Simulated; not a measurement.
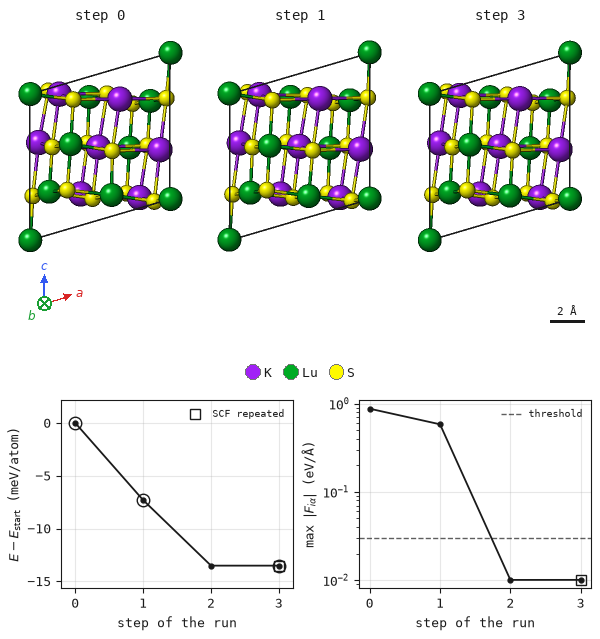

Frames of a relaxation of crystalline KLuS2 (a generated structure, set up in P1), marked on the history of the run. Style: ball-and-stick. Shown: the cell of the calculation, along the b axis.

These are results of an electronic-structure code, DFT PBEsol, scalar-relativistic, plane waves, PAW, not measurements. Set-up: plane-wave cutoff 420 eV; k-point mesh 2 × 2 × 2; occupations gaussian; smearing width 0.02 eV; mesh shifted by (0.5, 0.5, 0.5); no spin polarisation; atoms relaxed in a fixed cell; force threshold 0.03 eV/Å; at most 25 steps.

What happens along the run?

After 2 accepted moves (3 points after the start) the energy has fallen by 13.5 meV per atom. Largest force component: 0.88 eV/Å at the start, 0.01 eV/Å at the end. 1 step only repeated the SCF at the same geometry. The largest move is that of a Lu atom, 0.12 Å roughly along −a. By element the largest moves are Lu 0.12 Å, K 0.10 Å, S 0.09 Å. The lattice vectors keep their values. Among the contacts that change: K–S 3.000 → 3.128 Å, K–S 3.255 → 3.130 Å, Lu–S 2.793 → 2.682 Å, Lu–S 2.572 → 2.682 Å. Bond angles that change, for instance: S–Lu–S 172.9° → 179.9°, S–Lu–S 174.9° → 180.0°, Lu–S–Lu 98.5° → 93.5°. The space group (tolerance 0.01 Å) goes from P1 (No. 1) to R-3m (No. 166). The run took 65 s on 8 threads of Intel(R) Xeon(R) Platinum 8259CL CPU @ 2.50GHz (Skylake/Cascade Lake), with other jobs on the host, peak memory 2.7 GiB. From step 0 to 1: a Lu atom moves most (0.20 Å), energy −7.3 meV per atom. From step 1 to 3: a Lu atom moves most (0.08 Å), energy −6.2 meV per atom.

```json
{"step": "0", "E − E(0), meV/atom": "0.00", "largest force component, eV/Å": "0.8774", "note": ""}
{"step": "1", "E − E(0), meV/atom": "-7.30", "largest force component, eV/Å": "0.5841", "note": ""}
{"step": "2", "E − E(0), meV/atom": "-13.51", "largest force component, eV/Å": "0.0101", "note": ""}
{"step": "3", "E − E(0), meV/atom": "-13.51", "largest force component, eV/Å": "0.0101", "note": "same geometry, SCF repeated"}
```
